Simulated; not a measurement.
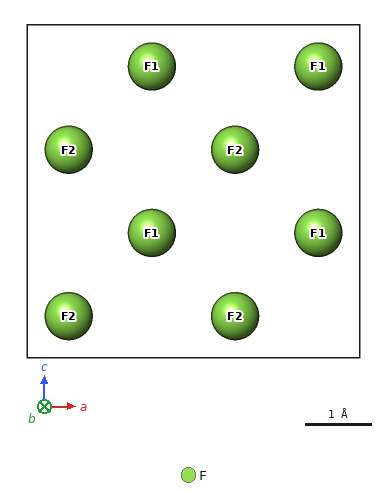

Figure 1. The starting structure (ball-and-stick view of the cell 4 times as large as that of the calculation, set on its symmetry axes, along the b axis; atoms are numbered from 1 in the order of the input). An atom can appear more than once, as a periodic image.

**Geometry relaxation of F (part 1 of 2)**

The run: geometry relaxation of F (Fd-3m, 2 atoms in the cell). Method and program: DFT, LDA, PAW with the program's default frozen-core files, scalar-relativistic, no spin polarisation.

The structure was built on a prototype by a generator; it need not be a known phase. It belongs to a series of runs on one base structure; here: cell relaxed at zero pressure. Figures and captions count atoms from 1; the log counts them from 0 in places.

Input:
```yaml
crystal:
  lattice:
    - [0.0, 2.5328985096, 2.5328985096]
    - [2.5328985096, 0.0, 2.5328985096]
    - [2.5328985096, 2.5328985096, 0.0]
  atoms:
    - { symbol: F, position: [-0.125, -0.125, -0.125] }
    - { symbol: F, position: [0.125, 0.125, 0.125] }
kpoints:
  mp_grid: { grid: [14, 14, 14] }
scf:
  occupations: { method: fermi_dirac, width: 0.1 }
hamiltonian:
  xc: lda
  pseudopotentials: { kind: paw }
output:
  forces: true
  stress: true
relax:
  f_tol: 0.005
  max_steps: 40
  cell: {}
```

Machine: 1 thread of Arm Neoverse V2, 24 GiB of memory available, shared host.

Launch command:
```bash
dft run input.yaml --threads 1 --pin off --max-ram 2048MiB --backend cpu --events-out ev --progress --plain --runs-dir out
```

The program's output:
```
Engine: dft, aarch64-unknown-linux-gnu
Pseudopotentials: kind: paw
Pseudopotential: F, paw, valence charge 7, recommended cutoff 420 eV (normal), F.paw
Functional definition: SPW92
  exchange = slater_x
  correlation = pw_c
Crystal: 2 atoms, lattice volume = 32.500 Å³
Basis set: ecut = 420 eV, 609 PW (Γ)
Bands: 11, of which v1, the nominal top of the filled ones, is band 7 counted from 1 (6 counted from 0)
Symmetry: 48 space group operations
Space group: Fd-3m (ITA 227), of the structure as read, at distance tolerance 3.2e-5 Å
k-points: 104 of 2744
Non-local potential: F, projectors of the file, l = 0: 2, l = 1: 2, l = 2: 1
PAW form: soft (Blöchl's): semilocal exchange-correlation on the pseudo side does not see the compensation charge
PAW frozen core: F, regenerated for the run's functional, and the local potential with it (the file was generated under x = pbe(κ = 0.804, μ = 0.2195149727645171), c = pbe(β = 0.06672455060314922))
PAW one-centre angular grid: F, 110 points (default); XC on 64 Gauss nodes
Initial density: superposition of atomic densities (neutral atoms: chi_scale 0, normalization atom), corrected by the library's trained network
Initial wavefunctions: pseudopotential atomic-orbital guess
Functional: x = slater, c = lda
SCF iter   1: F=—  HF=-1579.742023 eV  |F-HF|=—  |Δ(HF+E_count)|=         —  Δρ=1.11e-2  dr2=2.40e-2  ethr=1.77e-3  ⟨swp⟩=4.8  Hψ=6138  notcnv=0
preconditioner: auto → LDOS  [metal: Δε(μ)=0.002 eV  Ē_g=18.731 eV  σ=0.100 eV  W_gap=0.01  n_scr=8 (ndim 8)  ℏωp=24.4 eV  f_vac=0.315  D(μ)=6.43/eV (n_scr^D=112)  β→1.0]
SCF iter   2: F=—  HF=-1579.733968 eV  |F-HF|=—  |Δ(HF+E_count)|=   8.06e-3  Δρ=2.52e-3  dr2=1.21e-3  ethr=1.71e-4  ⟨swp⟩=2.9  Hψ=3067  notcnv=0
SCF iter   3: F=—  HF=-1579.734170 eV  |F-HF|=—  |Δ(HF+E_count)|=   2.01e-4  Δρ=1.11e-3  dr2=2.40e-4  ethr=8.62e-6  ⟨swp⟩=1.0  Hψ=1144  notcnv=0
SCF iter   4: F=—  HF=-1579.734085 eV  |F-HF|=—  |Δ(HF+E_count)|=   8.49e-5  Δρ=9.16e-5  dr2=9.89e-7  ethr=1.71e-6  ⟨swp⟩=2.2  Hψ=1839  notcnv=0
SCF iter   5: F=—  HF=-1579.734086 eV  |F-HF|=—  |Δ(HF+E_count)|=   7.84e-7  Δρ=5.83e-6  dr2=5.46e-9  ethr=7.06e-9  ⟨swp⟩=2.1  Hψ=1979  notcnv=0
SCF iter   6: F=-1579.734086 eV  HF=-1579.734086 eV  |F-HF|=6.37e-12  |Δ(HF+E_count)|=   1.42e-9  Δρ=2.35e-7  dr2=1.13e-11  ethr=3.90e-11  ⟨swp⟩=1.8  Hψ=3665  notcnv=0
SCF 1 converged in 6 iterations: F = -1579.734086 eV  dr2 = 1.13e-11
  greatest PAW one-centre occupation: 0.939 electrons in one spin orbital (limit 2), on the F atom at site 1 (counted from 0), in its partial waves of l = 0
relax step   1: F+E_penalty+E_count = -1579.73408565 eV  Δ(F+E_penalty+E_count) = +0.000e0 eV  max|allowed force component| = 2.024e-18 eV/Å  Δτ_max = 0.0000 Å  P = -7.725 GPa  Ω = 32.500 Å³  (6 SCF iters, dr2 threshold 1.00e-7 eV, accepted)
Crystal: 2 atoms, lattice volume = 28.092 Å³
Basis set: ecut = 420 eV, 537 PW (Γ)
Initial density: handed on by an earlier stage of this run
Initial wavefunctions: those handed on with the density
iter 1 solved again at ethr=7.71e-6 eV; its pass at ethr=3.10e-3 eV (dr2=1.08e-3 eV) is discarded
SCF iter   1: F=—  HF=-1579.931105 eV  |F-HF|=—  |Δ(HF+E_count)|=         —  Δρ=3.38e-3  dr2=1.02e-3  ethr=7.71e-6  ⟨swp⟩=1.0  Hψ=8750  notcnv=0
preconditioner: auto → LDOS  [metal: Δε(μ)=0.009 eV  Ē_g=19.722 eV  σ=0.100 eV  W_gap=0.02  n_scr=8 (ndim 8)  ℏωp=26.2 eV  f_vac=0.252  D(μ)=5.53/eV (n_scr^D=112)  β→1.0]
SCF iter   2: F=—  HF=-1579.930739 eV  |F-HF|=—  |Δ(HF+E_count)|=   3.65e-4  Δρ=9.31e-4  dr2=6.29e-5  ethr=7.28e-6  ⟨swp⟩=2.0  Hψ=1909  notcnv=0
SCF iter   3: F=—  HF=-1579.930730 eV  |F-HF|=—  |Δ(HF+E_count)|=   9.09e-6  Δρ=1.49e-4  dr2=4.82e-6  ethr=4.49e-7  ⟨swp⟩=2.1  Hψ=1858  notcnv=0
SCF iter   4: F=-1579.930729 eV  HF=-1579.930729 eV  |F-HF|=2.08e-8  |Δ(HF+E_count)|=   1.20e-6  Δρ=1.98e-5  dr2=8.06e-8  ethr=1.43e-9  ⟨swp⟩=2.3  Hψ=4502  notcnv=0
SCF 2 converged in 4 iterations: F = -1579.930729 eV  dr2 = 8.06e-8
  greatest PAW one-centre occupation: 0.941 electrons in one spin orbital (limit 2), on the F atom at site 1 (counted from 0), in its partial waves of l = 0
relax step   2: F+E_penalty+E_count = -1579.93072902 eV  Δ(F+E_penalty+E_count) = -1.966e-1 eV  max|allowed force component| = 1.272e-17 eV/Å  Δτ_max = 0.0000 Å  P = -3.514 GPa  Ω = 28.092 Å³  energy of the carried Pulay correction = +3.586e-2 eV  (4 SCF iters, dr2 threshold 2.00e-7 eV, accepted)
Crystal: 2 atoms, lattice volume = 25.245 Å³
Basis set: ecut = 420 eV, 531 PW (Γ)
iter 1 solved again at ethr=1.19e-5 eV; its pass at ethr=3.10e-3 eV (dr2=1.67e-3 eV) is discarded
SCF iter   1: F=—  HF=-1579.977820 eV  |F-HF|=—  |Δ(HF+E_count)|=         —  Δρ=3.76e-3  dr2=1.68e-3  ethr=1.19e-5  ⟨swp⟩=1.0  Hψ=9088  notcnv=0
preconditioner: auto → LDOS  [metal: Δε(μ)=0.012 eV  Ē_g=20.374 eV  σ=0.100 eV  W_gap=0.03  n_scr=8 (ndim 8)  ℏωp=27.7 eV  f_vac=0.224  D(μ)=4.86/eV (n_scr^D=88)  β→1.0]
SCF iter   2: F=—  HF=-1579.977171 eV  |F-HF|=—  |Δ(HF+E_count)|=   6.49e-4  Δρ=9.23e-4  dr2=6.19e-5  ethr=1.19e-5  ⟨swp⟩=2.2  Hψ=1819  notcnv=0
SCF iter   3: F=—  HF=-1579.977178 eV  |F-HF|=—  |Δ(HF+E_count)|=   7.44e-6  Δρ=2.78e-4  dr2=1.31e-5  ethr=4.42e-7  ⟨swp⟩=2.3  Hψ=1902  notcnv=0
SCF iter   4: F=—  HF=-1579.977174 eV  |F-HF|=—  |Δ(HF+E_count)|=   3.79e-6  Δρ=1.01e-4  dr2=1.80e-6  ethr=9.33e-8  ⟨swp⟩=2.1  Hψ=1852  notcnv=0
SCF iter   5: F=-1579.977174 eV  HF=-1579.977174 eV  |F-HF|=6.74e-8  |Δ(HF+E_count)|=   5.48e-7  Δρ=2.37e-5  dr2=1.00e-7  ethr=1.43e-9  ⟨swp⟩=2.0  Hψ=4178  notcnv=0
SCF 3 converged in 5 iterations: F = -1579.977174 eV  dr2 = 1.00e-7
  greatest PAW one-centre occupation: 0.943 electrons in one spin orbital (limit 2), on the F atom at site 1 (counted from 0), in its partial waves of l = 0
relax step   3: F+E_penalty+E_count = -1579.97717364 eV  Δ(F+E_penalty+E_count) = -4.644e-2 eV  max|allowed force component| = 9.541e-18 eV/Å  Δτ_max = 0.0000 Å  P = +1.767 GPa  Ω = 25.245 Å³  energy of the carried Pulay correction = +6.195e-2 eV  (5 SCF iters, dr2 threshold 2.00e-7 eV, accepted)
Crystal: 2 atoms, lattice volume = 26.040 Å³
iter 1 solved again at ethr=1.55e-6 eV; its pass at ethr=3.10e-3 eV (dr2=2.17e-4 eV) is discarded
SCF iter   1: F=—  HF=-1579.973822 eV  |F-HF|=—  |Δ(HF+E_count)|=         —  Δρ=1.26e-3  dr2=2.05e-4  ethr=1.55e-6  ⟨swp⟩=2.0  Hψ=8372  notcnv=0
preconditioner: auto → LDOS  [metal: Δε(μ)=0.012 eV  Ē_g=20.146 eV  σ=0.100 eV  W_gap=0.03  n_scr=8 (ndim 8)  ℏωp=27.2 eV  f_vac=0.231  D(μ)=5.04/eV (n_scr^D=88)  β→1.0]
SCF iter   2: F=—  HF=-1579.973745 eV  |F-HF|=—  |Δ(HF+E_count)|=   7.74e-5  Δρ=3.16e-4  dr2=7.73e-6  ethr=1.46e-6  ⟨swp⟩=2.2  Hψ=1809  notcnv=0
SCF iter   3: F=—  HF=-1579.973745 eV  |F-HF|=—  |Δ(HF+E_count)|=   7.23e-8  Δρ=9.92e-5  dr2=1.70e-6  ethr=5.52e-8  ⟨swp⟩=2.4  Hψ=1955  notcnv=0
SCF iter   4: F=—  HF=-1579.973744 eV  |F-HF|=—  |Δ(HF+E_count)|=   4.89e-7  Δρ=3.62e-5  dr2=2.42e-7  ethr=1.21e-8  ⟨swp⟩=2.1  Hψ=1856  notcnv=0
SCF iter   5: F=-1579.973744 eV  HF=-1579.973744 eV  |F-HF|=9.46e-9  |Δ(HF+E_count)|=   7.77e-8  Δρ=8.55e-6  dr2=1.35e-8  ethr=1.43e-9  ⟨swp⟩=3.1  Hψ=3198  notcnv=0
SCF 4 converged in 5 iterations: F = -1579.973744 eV  dr2 = 1.35e-8
  greatest PAW one-centre occupation: 0.942 electrons in one spin orbital (limit 2), on the F atom at site 1 (counted from 0), in its partial waves of l = 0
relax step   4: F+E_penalty+E_count = -1579.97374409 eV  Δ(F+E_penalty+E_count) = +3.430e-3 eV  max|allowed force component| = 6.361e-18 eV/Å  Δτ_max = 0.0000 Å  P = -0.055 GPa  Ω = 26.040 Å³  energy of the carried Pulay correction = +5.441e-2 eV  (5 SCF iters, dr2 threshold 2.00e-7 eV, accepted)
Crystal: 2 atoms, lattice volume = 26.015 Å³
iter 1 solved again at ethr=1.51e-9 eV; its pass at ethr=3.10e-3 eV (dr2=2.12e-7 eV) is discarded
SCF iter   1: F=—  HF=-1579.973985 eV  |F-HF|=—  |Δ(HF+E_count)|=         —  Δρ=2.98e-5  dr2=9.89e-8  ethr=1.51e-9  ⟨swp⟩=2.0  Hψ=8029  notcnv=0
preconditioner: auto → LDOS  [metal: Δε(μ)=0.012 eV  Ē_g=20.162 eV  σ=0.100 eV  W_gap=0.03  n_scr=8 (ndim 8)  ℏωp=27.2 eV  f_vac=0.231  D(μ)=5.03/eV (n_scr^D=88)  β→1.0]
SCF iter   2: F=-1579.973985 eV  HF=-1579.973985 eV  |F-HF|=5.68e-10  |Δ(HF+E_count)|=   3.80e-8  Δρ=7.77e-6  dr2=4.01e-9  ethr=5.30e-11  ⟨swp⟩=2.6  Hψ=4299  notcnv=0
SCF 5 converged in 2 iterations: F = -1579.973985 eV  dr2 = 4.01e-9
relax step   5: F+E_penalty+E_count = -1579.97398490 eV  Δ(F+E_penalty+E_count) = -2.408e-4 eV  max|allowed force component| = 9.252e-18 eV/Å  Δτ_max = 0.0000 Å  P = -0.002 GPa  Ω = 26.015 Å³  energy of the carried Pulay correction = +5.464e-2 eV  (2 SCF iters, dr2 threshold 7.43e-9 eV, accepted)
Initial wavefunctions: pseudopotential atomic-orbital guess (no wavefunctions were taken with the density)
iter 1 solved again at ethr=8.08e-7 eV; its pass at ethr=3.10e-3 eV (dr2=1.13e-4 eV) is discarded
SCF iter   1: F=—  HF=-1579.956431 eV  |F-HF|=—  |Δ(HF+E_count)|=         —  Δρ=1.78e-3  dr2=1.10e-4  ethr=8.08e-7  ⟨swp⟩=2.1  Hψ=8674  notcnv=0
preconditioner: auto → LDOS  [metal: Δε(μ)=0.011 eV  Ē_g=20.162 eV  σ=0.100 eV  W_gap=0.03  n_scr=8 (ndim 8)  ℏωp=27.2 eV  f_vac=0.231  D(μ)=5.03/eV (n_scr^D=88)  β→1.0]
SCF iter   2: F=—  HF=-1579.956410 eV  |F-HF|=—  |Δ(HF+E_count)|=   2.08e-5  Δρ=5.45e-4  dr2=2.66e-5  ethr=7.89e-7  ⟨swp⟩=2.0  Hψ=1928  notcnv=0
SCF iter   3: F=—  HF=-1579.956399 eV  |F-HF|=—  |Δ(HF+E_count)|=   1.14e-5  Δρ=4.77e-5  dr2=3.44e-7  ethr=1.90e-7  ⟨swp⟩=2.3  Hψ=1868  notcnv=0
SCF iter   4: F=—  HF=-1579.956398 eV  |F-HF|=—  |Δ(HF+E_count)|=   1.32e-6  Δρ=1.31e-5  dr2=3.37e-8  ethr=2.46e-9  ⟨swp⟩=1.0  Hψ=1151  notcnv=0
SCF iter   5: F=—  HF=-1579.956398 eV  |F-HF|=—  |Δ(HF+E_count)|=   7.68e-9  Δρ=6.58e-7  dr2=3.63e-11  ethr=2.41e-10  ⟨swp⟩=2.5  Hψ=1890  notcnv=0
SCF iter   6: F=-1579.956398 eV  HF=-1579.956398 eV  |F-HF|=0.00e0  |Δ(HF+E_count)|=  8.87e-12  Δρ=7.95e-8  dr2=3.79e-13  ethr=1.00e-12  ⟨swp⟩=4.0  Hψ=4050  notcnv=0
SCF 6 converged in 6 iterations: F = -1579.956398 eV  dr2 = 3.79e-13
relax step   6: F+E_penalty+E_count = -1579.95639752 eV  Δ(F+E_penalty+E_count) = +1.759e-2 eV  max|allowed force component| = 1.128e-17 eV/Å  Δτ_max = 0.0000 Å  P = -1.467 GPa  Ω = 26.015 Å³  stress off target by 1.47e0 GPa  SCF on the basis re-selected at this cell (its energy is not comparable with the rows above)  (6 SCF iters)
basis re-selected at this cell: Δ(F+E_penalty+E_count) = +1.759e-2 eV, ΔP = -1.465 GPa vs the last step (what re-selecting the basis moved, of the pressure what is left beyond the Pulay correction that the steps carried, after the strain that the cell walked since its last selection, with what the two solves' SCF thresholds leave and, on support functions, any second-order correction that the steps lacked; it is no measure of the basis error at this ecutwfc). This SCF's stress stands 1.47e0 GPa from its target on what of the cell is left free (relax.cell.stress_tol is 5.00e-2 GPa) and its largest allowed force component is 1.13e-17 eV/Å (relax.f_tol is 5.00e-3 eV/Å): not within both, so this SCF does not close the relaxation
Crystal: 2 atoms, lattice volume = 25.344 Å³
iter 1 solved again at ethr=1.06e-6 eV; its pass at ethr=3.10e-3 eV (dr2=1.48e-4 eV) is discarded
SCF iter   1: F=—  HF=-1579.964961 eV  |F-HF|=—  |Δ(HF+E_count)|=         —  Δρ=1.27e-3  dr2=1.72e-4  ethr=1.06e-6  ⟨swp⟩=2.0  Hψ=8342  notcnv=0
preconditioner: auto → LDOS  [metal: Δε(μ)=0.012 eV  Ē_g=20.333 eV  σ=0.100 eV  W_gap=0.03  n_scr=8 (ndim 8)  ℏωp=27.6 eV  f_vac=0.224  D(μ)=4.88/eV (n_scr^D=88)  β→1.0]
SCF iter   2: F=—  HF=-1579.964893 eV  |F-HF|=—  |Δ(HF+E_count)|=   6.79e-5  Δρ=3.39e-4  dr2=7.39e-6  ethr=1.06e-6  ⟨swp⟩=2.0  Hψ=1907  notcnv=0
SCF iter   3: F=—  HF=-1579.964893 eV  |F-HF|=—  |Δ(HF+E_count)|=   1.25e-7  Δρ=7.72e-5  dr2=1.11e-6  ethr=5.28e-8  ⟨swp⟩=2.5  Hψ=2039  notcnv=0
SCF iter   4: F=-1579.964892 eV  HF=-1579.964892 eV  |F-HF|=3.03e-8  |Δ(HF+E_count)|=   3.28e-7  Δρ=1.77e-5  dr2=5.46e-8  ethr=1.43e-9  ⟨swp⟩=4.0  Hψ=3715  notcnv=0
SCF 7 converged in 4 iterations: F = -1579.964892 eV  dr2 = 5.46e-8
relax step   7: F+E_penalty+E_count = -1579.96489244 eV  Δ(F+E_penalty+E_count) = -8.495e-3 eV  max|allowed force component| = 1.243e-17 eV/Å  Δτ_max = 0.0000 Å  P = +0.285 GPa  Ω = 25.344 Å³  energy of the carried Pulay correction = +5.960e-3 eV  (4 SCF iters, dr2 threshold 2.00e-7 eV, accepted)
Crystal: 2 atoms, lattice volume = 25.457 Å³
iter 1 solved again at ethr=5.07e-8 eV; its pass at ethr=3.10e-3 eV (dr2=7.09e-6 eV) is discarded
SCF iter   1: F=—  HF=-1579.964004 eV  |F-HF|=—  |Δ(HF+E_count)|=         —  Δρ=2.07e-4  dr2=4.48e-6  ethr=5.07e-8  ⟨swp⟩=2.1  Hψ=7919  notcnv=0
preconditioner: auto → LDOS  [metal: Δε(μ)=0.012 eV  Ē_g=20.296 eV  σ=0.100 eV  W_gap=0.03  n_scr=8 (ndim 8)  ℏωp=27.5 eV  f_vac=0.231  D(μ)=4.90/eV (n_scr^D=88)  β→1.0]
SCF iter   2: F=-1579.964002 eV  HF=-1579.964002 eV  |F-HF|=3.94e-8  |Δ(HF+E_count)|=   1.79e-6  Δρ=5.60e-5  dr2=1.99e-7  ethr=1.43e-9  ⟨swp⟩=2.3  Hψ=4300  notcnv=0
SCF 8 converged in 2 iterations: F = -1579.964002 eV  dr2 = 1.99e-7
relax step   8: F+E_penalty+E_count = -1579.96400212 eV  Δ(F+E_penalty+E_count) = +8.903e-4 eV  max|allowed force component| = 9.541e-18 eV/Å  Δτ_max = 0.0000 Å  P = -0.023 GPa  Ω = 25.457 Å³  energy of the carried Pulay correction = +4.977e-3 eV  (2 SCF iters, dr2 threshold 2.00e-7 eV, accepted)
iter 1 solved again at ethr=2.66e-8 eV; its pass at ethr=3.10e-3 eV (dr2=3.72e-6 eV) is discarded
```

The run behind this (2 atoms in its input) needed 11 s of wall time on one thread of Arm Neoverse V2. The machine was shared, and the program was a development build.
